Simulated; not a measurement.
# Barriers and T(E) in SiC/AlN/HfN, part 4 of 6

Aim: where the metal's Fermi level sits in the semiconductor's gap in SiC/AlN/HfN, and what the stack passes. The semiconductor is SiC zinc blende(111), undoped, with its far face capped by hydrogen, and the metal is HfN rock salt(111), with AlN wurtzite(0001) between them (whole bilayers). After relaxation the nearest pair at the metal is Hf–Al at 3.00 Å, at a slant. The common net has a side of 3.097 Å, which strains the semiconductor by +0.0 %, the layer between by -1.1 % and the metal by -3.3 %, against typed lattice constants near PBE's. The first steps treat the bulk crystals alone.

PBE DFT, plane waves, PAW files (the session's first sound run).

So far. Step 4 (Relaxation): The largest force component on a free atom ends at 0.020 eV/Å. At one or more of this run's solves the program warned of density in the dipole ramp over its bound, where dipole, forces and levels can be off.

### Step 5. T(E) from the semiconductor into the metal, atomic planes in the barrier 4, gap between the electrodes 7.46 Å

This step: PBE DFT, plane waves, PAW files; ballistic transmission by layer matching between semi-infinite leads.

System of this step: SiC/AlN/HfN. The cell holds 32 atoms: 7 C, 7 Si, 8 N, 2 Al, 7 Hf and 1 H. Cell: a = 3.097 Å, b = 3.097 Å, c = 54.614 Å, α = 90.0°, β = 90.0°, γ = 120.0°. Regions: left electrode, 14 atoms (7 C and 7 Si); barrier, 4 atoms (2 N and 2 Al); right electrode, 13 atoms (7 Hf and 6 N). Vacuum lies along c.

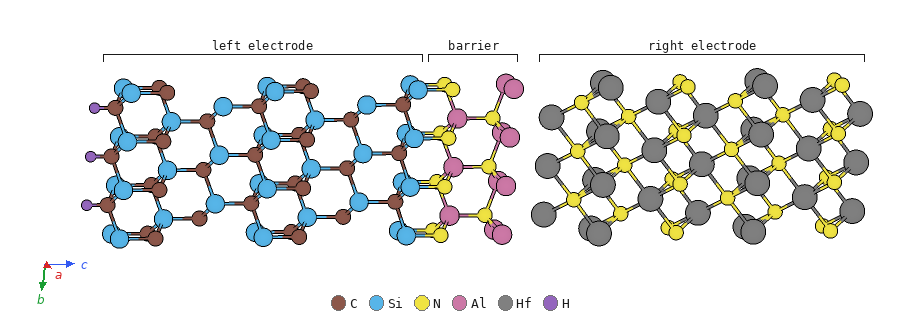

The cell of this step (carbon brown, silicon blue, nitrogen yellow, aluminium pink, hafnium grey, hydrogen purple). Bonds to atoms that aren't drawn are left out. 1×3×1 cells are drawn. Some periodic images of atoms are drawn too.

The semiconductor is one lead and the metal the other. The lead's open channels mark its band edges against the Fermi level.

The input, input.yaml:

```yaml
crystal:
  lattice:
    - [3.097, 0.0, 0.0]
    - [-1.5485, 2.6820806755, 0.0]
    - [0.0, 0.0, 54.6141895754]
  atoms:
    - { symbol: C, position: [0.66666667, 0.33333333, 0.1483131044] }
    - { symbol: Si, position: [0.0, 0.0, 0.1598871905] }
    - { symbol: C, position: [0.0, 0.0, 0.1946137536] }
    - { symbol: Si, position: [0.33333333, 0.66666667, 0.2061878397] }
    - { symbol: C, position: [0.33333333, 0.66666667, 0.2409144027] }
    - { symbol: Si, position: [0.66666667, 0.33333333, 0.2524884889] }
    - { symbol: C, position: [0.66666667, 0.33333333, 0.2872150519] }
    - { symbol: Si, position: [0.0, 0.0, 0.298789138] }
    - { symbol: C, position: [0.0, 0.0, 0.333515701] }
    - { symbol: Si, position: [0.33333333, 0.66666667, 0.3450897872] }
    - { symbol: C, position: [0.33333333, 0.66666667, 0.3798163502] }
    - { symbol: Si, position: [0.66666667, 0.33333333, 0.3913904364] }
    - { symbol: C, position: [0.66666667, 0.33333333, 0.4264298143] }
    - { symbol: Si, position: [0.0, 0.0, 0.4370766167] }
    - { symbol: "N", position: [0.0, 0.0, 0.4703587848] }
    - { symbol: Al, position: [0.33333333, 0.66666667, 0.4826067839] }
    - { symbol: "N", position: [0.33333333, 0.66666667, 0.5168658734] }
    - { symbol: Al, position: [0.0, 0.0, 0.5295757759] }
    - { symbol: Hf, position: [0.33333333, 0.66666667, 0.5736799209] }
    - { symbol: "N", position: [0.66666667, 0.33333333, 0.5988841669] }
    - { symbol: Hf, position: [0.0, 0.0, 0.6232520732] }
    - { symbol: "N", position: [0.33333333, 0.66666667, 0.6481096841] }
    - { symbol: Hf, position: [0.66666667, 0.33333333, 0.6729672949] }
    - { symbol: "N", position: [0.0, 0.0, 0.6978249057] }
    - { symbol: Hf, position: [0.33333333, 0.66666667, 0.7226825165] }
    - { symbol: "N", position: [0.66666667, 0.33333333, 0.7475401273] }
    - { symbol: Hf, position: [0.0, 0.0, 0.7723977381] }
    - { symbol: "N", position: [0.33333333, 0.66666667, 0.7972553489] }
    - { symbol: Hf, position: [0.66666667, 0.33333333, 0.8221129598] }
    - { symbol: "N", position: [0.0, 0.0, 0.8469705706] }
    - { symbol: Hf, position: [0.33333333, 0.66666667, 0.8718281814] }
    - { symbol: H, position: [0.66666667, 0.33333333, 0.1281718186] }
kpoints:
  mp_grid: { grid: [12, 12, 1] }
scf:
  occupations: { method: fermi_dirac, width: 0.1 }
  max_iter: 150
hamiltonian:
  xc: pbe
efield:
  axis: 3
  dipole_correction: true
output:
  transmission:
    kmesh: [18, 18]
    e_range: [-2.5, 2.5]
    de: 0.05
    leads: [[5, 7], [24, 26]]
  dos: { projected: true, e_range: [-6, 5], de: 0.05 }
  write_potential: true
  write_density: true
  volumetric_format: npy
  elf: true
```

Started as:

```sh
dft run input.yaml --threads 4 --pin off --max-ram 16384MiB --backend cpu --events-out ev --progress --plain --runs-dir out
```

Numbers of over 12 decimals in the logs are rounded to 6 here.

What it wrote:

```text
[...]
Crystal: 32 atoms, lattice volume = 453.648 Å³
Basis set: ecut = 420 eV, 8823 PW (Γ)
Bands: 175, of which v1, the nominal top of the filled ones, is band 143 counted from 1 (142 counted from 0)
Symmetry: 6 space group operations
[...]
k-points: 19 of 144 (time reversal used)
[...]
SCF iter   1: F=—  HF=-120446.990579 eV  |F-HF|=—  |Δ(HF+E_count)|=         —  Δρ=1.27e-2  dr2=1.55e2  ethr=1.77e-3  p=-0.027 e·Å  D=-1.07e-2 V/Å  ΔV_dip=0.58 eV  dr2_dipole=1.75e2  V_vac-E_F(+/−)=4.94/4.40 eV  ⟨swp⟩=7.0  Hψ=14539  notcnv=0  defer=186
[...]
SCF iter  16: F=-120446.013547 eV  HF=-120446.013547 eV  |F-HF|=1.72e-9  |Δ(HF+E_count)|=   9.55e-9  Δρ=6.81e-7  dr2=5.97e-9  ethr=3.51e-11  p=-0.083 e·Å  D=-3.32e-2 V/Å  ΔV_dip=1.82 eV  dr2_dipole=7.81e-10  V_vac-E_F(+/−)=4.53/2.74 eV  ⟨swp⟩=18.6  Hψ=13702  notcnv=0
[...]
SCF 1 converged in 16 iterations: F = -120446.013547 eV  dr2 = 5.97e-9
[...]
transmission: 161 of 1591 steps passed
transmission: 321 of 1591 steps passed
[...]
transmission: 1591 of 1591 steps passed
WARN: The output density's exchange-correlation potential varies sharply where the density is thin. Do not read a vacuum level from v_tot or v_xc, or from such a field of the output density. On a cell that repeats whose density bears no net charge and no dipole along the vacuum's axis use v_es (v_loc + v_h of the components); under efield.dipole_correction with no amplitude use v_es + v_field, which holds any externa [...]
SCF converged after 16 iterations
Free energy (F): -120446.013547 eV
[...]
Internal energy: -120445.822145 eV  (E = F + TS)
E sigma→0 (E₀):  -120445.917846 eV
Entropy (-TS):   -0.191402 eV (-5.981 meV/atom)
Fermi energy:    11.961306 eV
Dipole field:    D = -0.033225 V/Å  (p = -0.083295 e·Å, saw-weighted, corrected)
Work function:   Φ+ = 4.5328 eV (in doubt: plateau slope 1.2e-1 eV/Å)   Φ− = 2.7354 eV
[...]
--- Band table (eV; the first three rows and the last of 19) ---
  k-point 0: bands = [... 139 lower, 11.1247, 11.5186, 11.9612, 12.0809, 12.0809, 12.4865, 12.4865, 12.5255, ... 28 higher]
  k-point 1: bands = [... 139 lower, 11.2070, 11.4732, 11.7201, 12.0678, 12.2876, 12.3117, 12.6192, 12.6726, ... 28 higher]
  k-point 2: bands = [... 139 lower, 10.6582, 11.1227, 11.6556, 11.9452, 12.2436, 12.6786, 12.8228, 12.8823, ... 28 higher]
  k-point 18: bands = [... 139 lower, 11.7761, 12.0444, 12.9806, 13.0014, 13.0158, 13.2331, 13.6357, 13.6545, ... 28 higher]
--- Transmission ---
  basis      : 73 plane waves across, 43 finite elements along
  points     : 37, standing for a mesh of 18 x 18
  energies   : 101 from -2.500000 to 2.500000 eV about the Fermi level, 0.050000 eV apart; the leads are filled to 0.000000 eV, and channels, transmission and decay are at 0.000000 eV
  crystal 0  : C1Si1, at the sites [5, 7], period 2.5287 Å, over 15.17 Å; its Hamiltonian steps by up to 127.5 meV: too much for a lead, lay more layers or, if its atoms are ordered, name the step of that order
    offset         : up to 0.0000 Å between an atom of the period and one for which it stands
    channels       : 2.777778e-2 a spin
    conductance    : none, the energies end too early or step too widely for 300 K: set another output.transmission.e_range or a lower de, or, where they end at an eighth of basis.ecutwfc, a higher one
    slowest decay  : 0.0638 /Å at (0.4444, 0.0556)
  crystal 1  : Hf1N1, at the sites [24, 26], period 2.7152 Å, over 14.93 Å; its Hamiltonian steps by up to 28.8 meV: too much for a lead, lay more layers or, if its atoms are ordered, name the step of that order
[...]
channels       : 1.185185e0 a spin
[...]
slowest decay  : 0.3977 /Å at (0.3333, 0.3333)
  junction   : crystal 0 to crystal 1, 16.95 to 39.30 Å
    transmission   : 1.140183e-4 a spin
[...]
```

Run time: 3.5 min. Hardware: 4 threads of Arm Neoverse V1, shared host; peak memory 2.9 GiB; 14 min of CPU time.

In the SCF lines HF is the Harris–Foulkes energy and dr2 the Hartree energy of the density residual, in eV; the loop may stop once dr2 is under the threshold and the program's other checks hold. Hψ counts applications of the Hamiltonian.

This step gave:

```
free energy                                         : -120446.0135 eV
Fermi energy                                        : 11.96 eV
level to which the leads are filled                 : 0 eV from the Fermi level
transmission at the Fermi level (a spin, zone mean) : 1.14e-4
channels of the lower lead                          : 0.02778
channels of the upper lead                          : 1.185
potential step in the lower lead                    : 127.5 meV
potential step in the upper lead                    : 28.8 meV
```

One spin. The transmission, zone mean by energy, zero at the Fermi level:

```csv
energy (eV),"transmission, zone mean"
-2.5000,0.00178
-2.2500,7.6e-4
-2.0000,2.0e-4
-1.7500,0
-1.5000,0
-1.2500,0
-1.0000,0
-0.7500,0
-0.5000,0
-0.2500,0
0.0000,1.1e-4
0.2500,4.6e-4
0.5000,0.00213
0.7500,0.00686
1.0000,0.0263
1.2500,0.0611
1.5000,0.0788
1.7500,0.0832
2.0000,0.0912
2.2500,0.126
2.5000,0.234
```

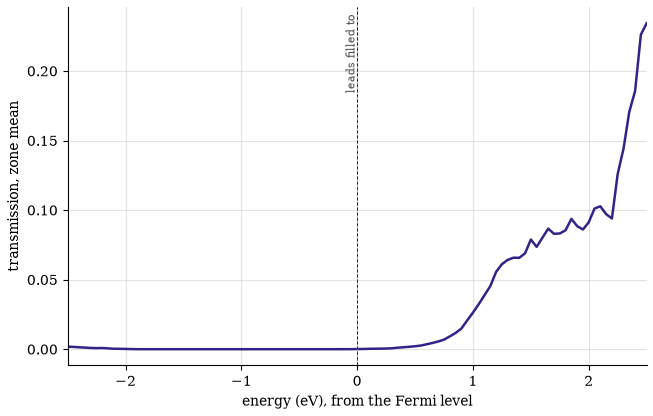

Transmission, zone mean against energy.

One spin. The open channels, zone mean by energy, zero at the Fermi level:

```csv
energy (eV),lower lead,upper lead
-2.5000,0.972,0.287
-2.2500,0.620,0.324
-2.0000,0.435,0.417
-1.7500,0.194,0.528
-1.5000,0,0.620
-1.2500,0,0.694
-1.0000,0,0.864
-0.7500,0,0.994
-0.5000,0,1.03
-0.2500,0,1.09
0.0000,0.0278,1.19
0.2500,0.0648,1.39
0.5000,0.139,1.46
0.7500,0.176,1.56
1.0000,0.306,1.59
1.2500,0.343,1.56
1.5000,0.472,1.72
1.7500,0.528,1.70
2.0000,0.602,1.67
2.2500,0.75,1.95
2.5000,0.898,2.21
```

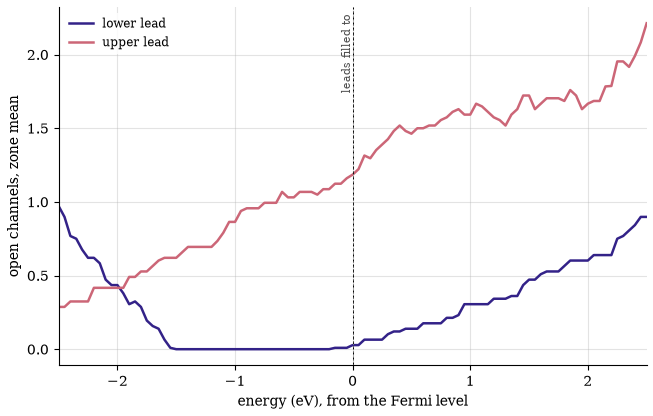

Open channels, zone mean, plotted against energy.

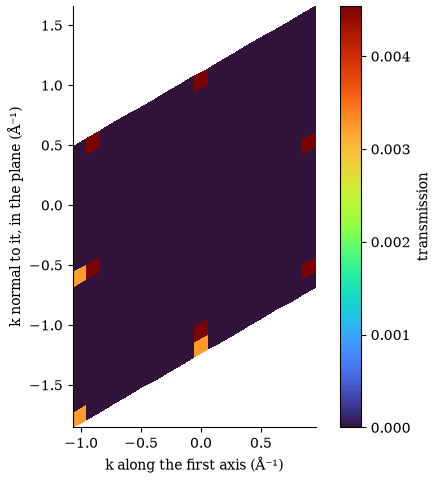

Transmission over k1 and k2. At 0.0000 eV from the Fermi level.

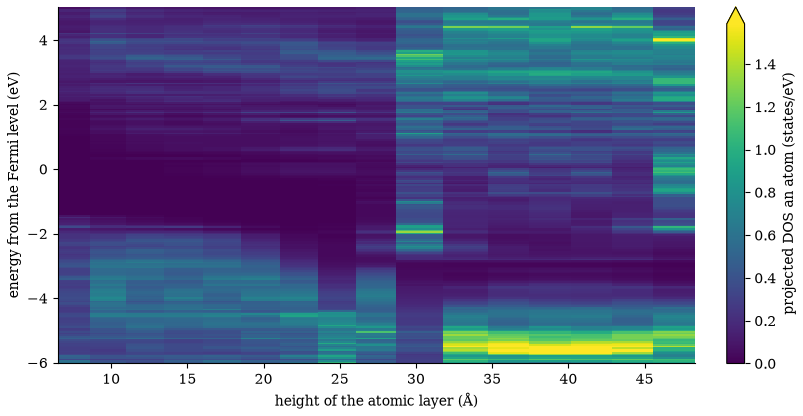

Projected DOS an atom over height of the atomic layer and energy from the Fermi level. Layers: H C Si C Si C Si C Si C Si C Si C Si N Al N Al Hf N Hf N Hf N Hf N Hf N Hf N Hf; projections on atoms miss part of the total, and the computed bands can run out at the top of the range; a column is the mean of 2 neighbouring layers, the last of those left over.

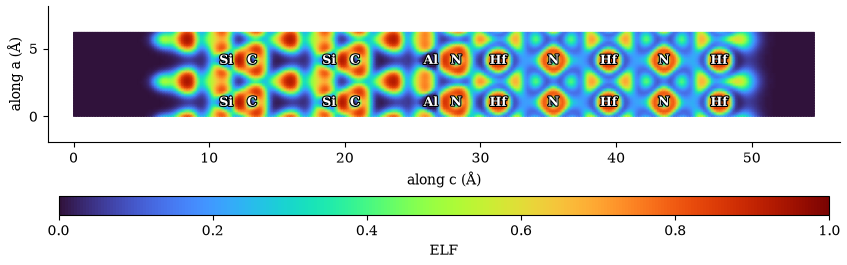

ELF in the ca plane at fractional y = 0.667, with atoms of Si and C and Al and N and Hf within 0.2 Å of it. It is the smooth field of the valence electrons, not physical close to the nuclei.

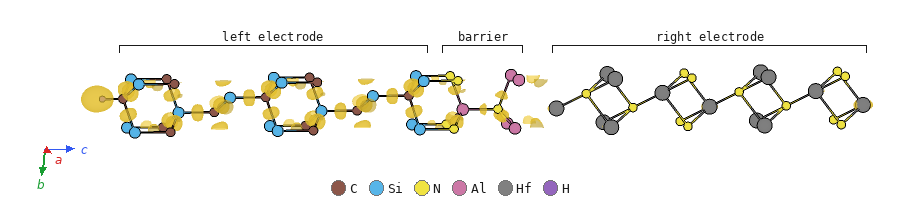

Surface of ELF = 0.85. Bonds to atoms that aren't drawn are left out.

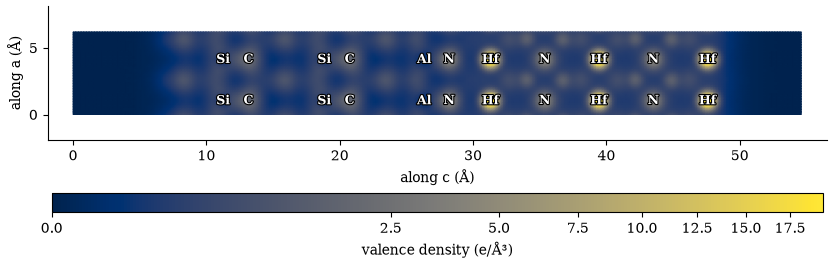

Valence density in the ca plane at fractional y = 0.667, with atoms of Si and C and Al and N and Hf within 0.2 Å of it. It is the smooth field of the valence electrons, not physical close to the nuclei. The colour scale is stretched toward low values.

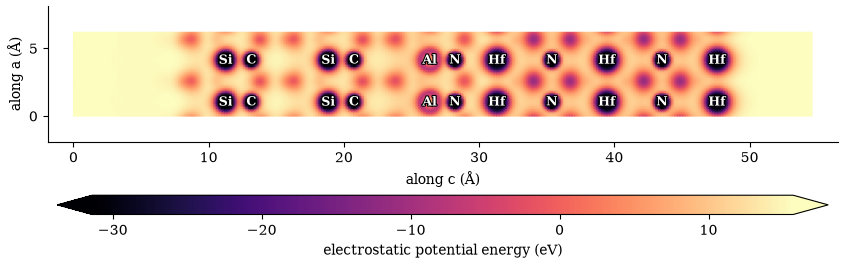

Electrostatic potential energy in the ca plane at fractional y = 0.667, with atoms of Si and C and Al and N and Hf within 0.2 Å of it. With pseudopotentials it is smooth inside the atoms' cores, unlike the true potential.

The semiconductor's channels close between -1.55 and -0.15 eV. In the worse lead the potential repeats within 128 meV, which the program flags as too much for a lead, so a field runs through the lead, as a polar stacking gives, or the lead is short. At one or more of this run's solves the program warned of density in the dipole ramp over its bound, where dipole, forces and levels can be off.

(Continued in part 5 of 6.)

[Logs are printed without paths, hosts, clocks, repeated set-up lines and the standing remarks that a program may print on its own settings, such as how far it seeks lower states.]

[Hosts, paths, dates, database ids (printed as entryN), source tags and the programs' standing remarks are cut or masked in the printed files.]
